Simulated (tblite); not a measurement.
## Run report: C4H9NO2Si3, frequency calculation

- system: C4H9NO2Si3, SMILES CC(=O)O[Si]1(C#N)[SiH2]C[SiH2]1
- method: GFN2-xTB harmonic vibrations, gas phase (tblite 0.8.0)

It belongs to a series of runs on one base structure; here: H on Si replaced by OCOCH3.

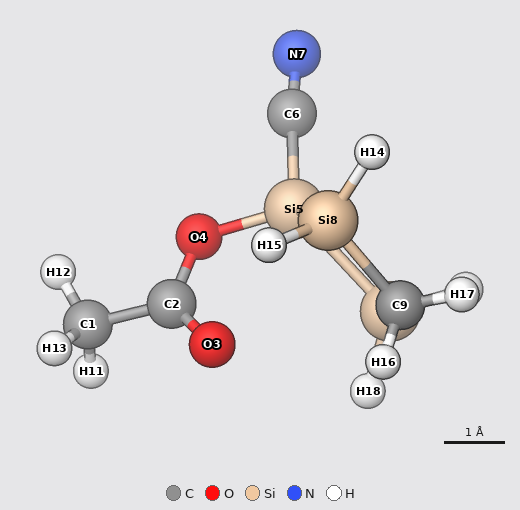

*The structure (ball-and-stick view, seen at a tilt; atoms are numbered from 1 in the order of the input).*

### Summary

| quantity | value |
| --- | --- |
| outcome | converged |
| total energy | −798.9314 eV |
| zero-point energy | 74.1190 kcal/mol |
| hardware | 1 CPU thread, shared host |
| wall time | 1.1 s |
| peak memory | 0.18 GiB |

### Input
```
{"job": {"kind": "ir", "xc": "GFN2-xTB", "basis": "xTB"}, "charge": 0, "multiplicity": 1}
C      3.207394    -0.606902    -0.589871
C      1.742819    -0.325342    -0.413408
O      0.917020    -0.409930    -1.294127
O      1.405387     0.019627     0.807290
Si    -0.236826     0.331614     1.121200
C      0.015120     0.765154     2.920181
N      0.059227     1.048907     4.030599
Si    -1.331103     1.666398    -0.475563
C     -2.348109     0.084091    -0.926798
Si    -1.718747    -1.288248     0.281374
H      3.353663    -1.685890    -0.615663
H      3.773725    -0.189939     0.237433
H      3.548279    -0.197622    -1.537345
H     -2.197218     2.721667     0.070460
H     -0.613166     2.254412    -1.609562
H     -2.167755    -0.202917    -1.961261
H     -3.422808     0.243447    -0.854192
H     -1.217256    -2.487477    -0.395374
H     -2.779451    -1.731800     1.197166
```

The first line tells a small driver script what to run in tblite; the rest is the geometry in Å.

Launched with:
```bash
OMP_NUM_THREADS=1 python <driver script> task.json out
```

### Output
```
mode    cm-1     km/mol
  1     -50.9      0.79
  2      44.5      3.19
  3      55.1      0.80
  4      56.9      6.59
  5      68.6      4.14
  6      73.2      9.51
  7      89.2      1.68
  8     161.2     12.95
  9     183.7     24.20
 10     267.9      2.71
 11     275.8      8.73
 12     313.9      4.13
 13     341.2     26.05
 14     355.6      4.17
 15     380.4     19.21
 16     404.0     15.48
 17     420.2      3.45
 18     480.5      4.83
 19     485.1      0.38
 20     558.0      0.81
 21     579.6     25.68
 22     587.3     37.45
 23     602.3     85.07
 24     648.3    106.10
 25     657.1     35.40
 26     706.4     72.13
 27     719.6    633.19
 28     725.6     84.28
 29     790.1    445.62
 30     804.2      8.38
 31     956.1      8.59
 32     964.3      0.29
 33    1002.6     29.96
 34    1013.5     20.69
 35    1111.2     67.68
 36    1252.1    470.04
 37    1367.2     60.71
 38    1440.5      8.99
 39    1446.3      6.28
 40    1462.8      3.81
 41    1716.7    234.66
 42    2184.1    119.72
 43    2191.7    622.79
 44    2227.7    261.36
 45    2231.7    235.28
 46    2322.7    137.28
 47    2991.9     29.78
 48    3008.5      4.80
 49    3016.0      2.20
 50    3043.7      1.45
 51    3060.4      7.16
```

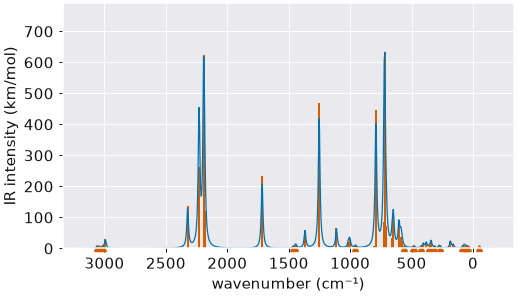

*Harmonic infrared spectrum, unscaled: sticks (degenerate modes added up, dark ones marked on the axis) with a Lorentzian envelope of 16 cm⁻¹ full width, scaled to the tallest stick; imaginary modes are drawn at negative wavenumbers.*

51 modes from 51i to 3060 cm⁻¹, 1 imaginary beyond 8i (51i cm⁻¹): not a clean minimum; so soft a mode can be a shallow saddle, an incomplete relaxation or noise of the force constants. The strongest line is at 720 cm⁻¹ (633 km/mol).

Hardware: one thread of Arm Neoverse V2. The machine was shared with other jobs.
